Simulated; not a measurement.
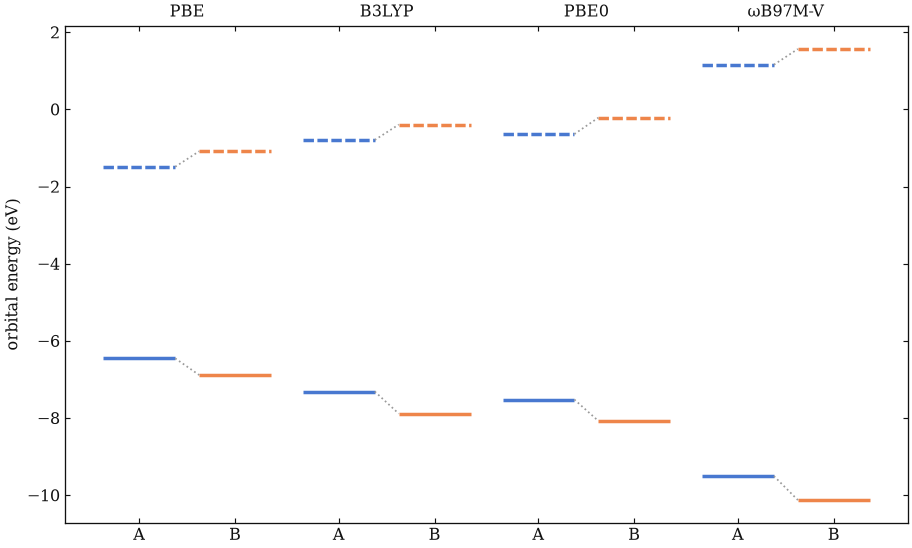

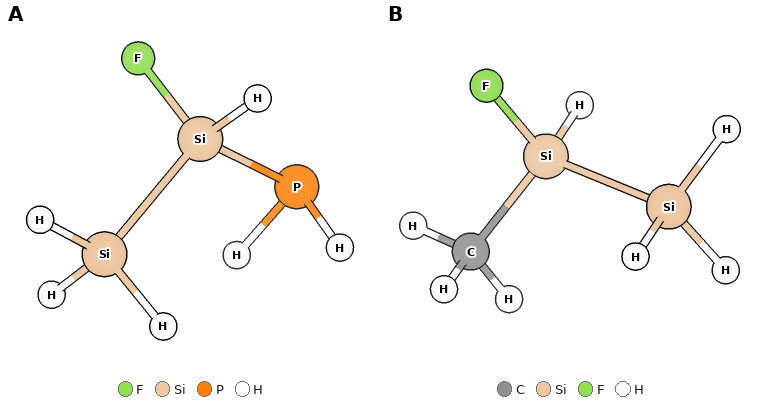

One change: A, Si₂PH₆F (SMILES F[Si@@H]([SiH3])P), becomes B, CH₇FSi₂ (SMILES C[Si@@H](F)[SiH3]). PH₂ on Si is replaced by CH₃. HOMO (solid) and LUMO (dashed) computed in def2-TZVPP at PBE0-D4/def2-TZVP geometries, both minima by their frequencies, gas phase. Empty levels above zero depend strongly on the basis.

> What does the change do to HOMO and LUMO?

PBE: the HOMO falls by 0.43 eV, the LUMO rises by 0.40 eV, and the separation goes from 4.97 to 5.80 eV. B3LYP: the HOMO falls by 0.57 eV, the LUMO rises by 0.40 eV, and the separation goes from 6.52 to 7.49 eV. PBE0: the HOMO falls by 0.55 eV, the LUMO rises by 0.42 eV, and the separation goes from 6.88 to 7.86 eV. ωB97M-V: the HOMO falls by 0.62 eV, the LUMO rises by 0.41 eV, and the separation goes from 10.66 to 11.69 eV.

> Do the functionals agree on the effect?

They agree on the direction for both levels; the HOMO shift lies between −0.62 and −0.43 eV and the LUMO shift between 0.40 and 0.42 eV, while the separations themselves differ by up to 5.9 eV between functionals.
